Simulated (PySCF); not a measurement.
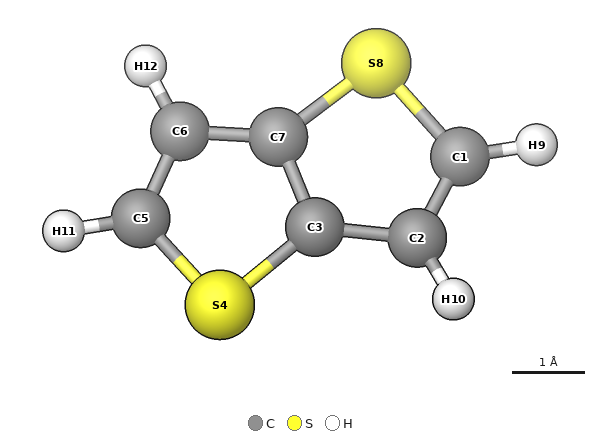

**Figure 1.** The structure (ball-and-stick view, seen at a tilt; atoms are numbered from 1 in the order of the input).

# NMR shielding calculation of C6H4S2

- system: C6H4S2 (thieno[3,2-b]thiophene), SMILES c1cc2sccc2s1
- method: GIAO KT2/pcSseg-1 NMR shielding, non-relativistic, gas phase (PySCF 2.14.0)

The geometry comes from this level: GFN2-xTB, MD frame at 8850 fs, 200 K. Figures and captions count atoms from 1; the log counts them from 0 in places.

Input file
```
{"job": {"kind": "nmr", "xc": "KT2", "basis": "pcSseg-1", "pop": false}, "charge": 0, "multiplicity": 1}
C     -2.693911    -3.971558    -2.173122
C     -1.995536    -3.364704    -3.156852
C     -1.285687    -2.227645    -2.651479
S     -0.118863    -1.134638    -3.329210
C      0.109572    -0.417674    -1.813608
C     -0.686362    -0.898269    -0.814904
C     -1.463811    -1.922561    -1.293337
S     -2.559175    -3.116760    -0.623140
H     -3.357619    -4.809800    -2.304750
H     -2.040951    -3.616545    -4.185335
H      0.713932     0.496763    -1.742896
H     -0.797241    -0.546325     0.166757
```

The first line tells a small driver script what to run in PySCF; the rest is the geometry in Å.

Hardware: 1 CPU thread, shared host.

Run as:
```bash
OMP_NUM_THREADS=1 python <driver script> task.json out
```

Output
```
coarse grid: 12248 points
cycle   1  E = -1037.6959458023  dE =  1.475e+00  |g| = 4.563e-01  |ddm| = 4.054e+00
cycle   2  E = -1037.5788689403  dE =  1.171e-01  |g| = 7.768e-01  |ddm| = 1.415e+00
cycle   3  E = -1037.7426971797  dE = -1.638e-01  |g| = 1.829e-01  |ddm| = 1.147e+00
cycle   4  E = -1037.7507272122  dE = -8.030e-03  |g| = 6.569e-02  |ddm| = 2.739e-01
cycle   5  E = -1037.7518290000  dE = -1.102e-03  |g| = 1.802e-02  |ddm| = 8.631e-02
cycle   6  E = -1037.7519170006  dE = -8.800e-05  |g| = 4.621e-03  |ddm| = 2.691e-02
cycle   7  E = -1037.7519192002  dE = -2.200e-06  |g| = 3.564e-03  |ddm| = 8.387e-03
cycle   8  E = -1037.7519230575  dE = -3.857e-06  |g| = 3.793e-04  |ddm| = 4.506e-03
final grid: 112232 points
cycle   9  E = -1037.8119851718  dE = -1.688e-04  |g| = 2.518e-02  |ddm| = 8.384e-02
cycle  10  E = -1037.8115038642  dE =  4.813e-04  |g| = 4.750e-02  |ddm| = 7.807e-02
cycle  11  E = -1037.8121110721  dE = -6.072e-04  |g| = 7.057e-03  |ddm| = 6.478e-02
cycle  12  E = -1037.8121214682  dE = -1.040e-05  |g| = 3.725e-03  |ddm| = 1.124e-02
cycle  13  E = -1037.8121253518  dE = -3.884e-06  |g| = 1.946e-04  |ddm| = 4.017e-03
cycle  14  E = -1037.8121253598  dE = -8.011e-09  |g| = 9.532e-05  |ddm| = 3.651e-04
cycle  15  E = -1037.8121253618  dE = -2.002e-09  |g| = 4.058e-05  |ddm| = 1.395e-04
cycle  16  E = -1037.8121253622  dE = -3.358e-10  |g| = 2.356e-05  |ddm| = 7.104e-05
```

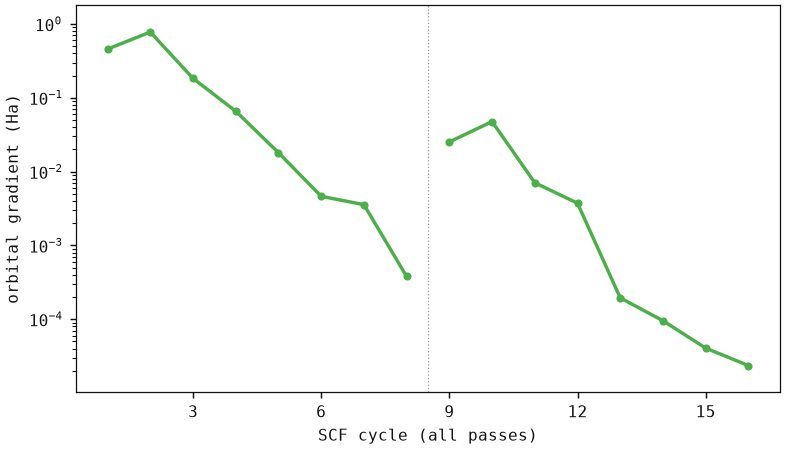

**Figure 2.** Convergence of the self-consistent field: orbital gradient against the SCF cycle. The dotted line marks the change from a coarse to the final integration grid. The first 8 cycles use a coarse grid, the final grid takes over at cycle 9, and the field converges after 16 cycles in all.

```
converged SCF energy = -1037.8121253622

GIAO shielding tensors (ppm)
atom      isotropic    diamagn.    paramagn.     s11        s22        s33       span
  0 C       56.876     270.057    -213.181    -20.820     70.125    121.324    142.144
  1 C       70.140     248.403    -178.263     -5.572     59.269    156.723    162.295
  2 C       45.591     267.063    -221.472      8.849     30.139     97.785     88.936
  3 S      345.898    1057.507    -711.610    196.626    335.042    506.025    309.399
  4 C       65.978     252.859    -186.881     -4.616     70.105    132.444    137.060
  5 C       76.524     247.285    -170.761      6.317     59.001    164.253    157.936
  6 C       49.585     256.905    -207.320      0.812     31.052    116.891    116.079
  7 S      317.141    1059.303    -742.162    207.371    309.621    434.431    227.060
  8 H       24.235      29.407      -5.172     20.824     24.804     27.076      6.252
  9 H       24.547      29.094      -4.548     20.604     25.926     27.110      6.506
 10 H       24.435      30.447      -6.013     20.044     24.721     28.539      8.495
 11 H       24.770      32.671      -7.901     20.515     26.579     27.217      6.702
```

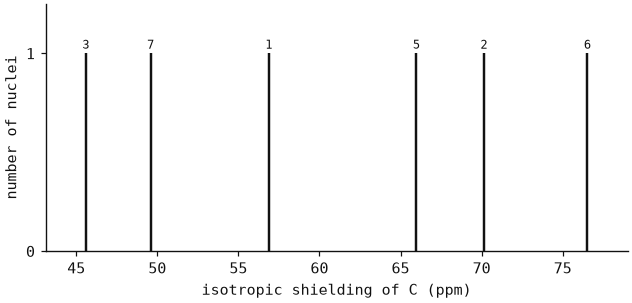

**Figure 3.** Isotropic shieldings of the carbon nuclei in this fixed geometry, labelled by atom number; shielding grows to the right, so chemical shift grows to the left. The least shielded is C3 (45.6 ppm), the most shielded C6 (76.5 ppm).

Results in brief

| quantity | value |
| --- | --- |
| outcome | converged |
| total energy | −1037.812125 hartree |
| HOMO | −5.42 eV |
| LUMO | −1.71 eV |
| dipole moment | 0.36 D |
| isotropic shielding, C | 45.6 to 76.5 ppm |
| isotropic shielding, S | 317.1 to 345.9 ppm |
| isotropic shielding, H | 24.2 to 24.8 ppm |
| wall time | 28 s |
| peak memory | 0.67 GiB |

Hardware: one thread of AMD EPYC 7B13. The machine was shared with other jobs.
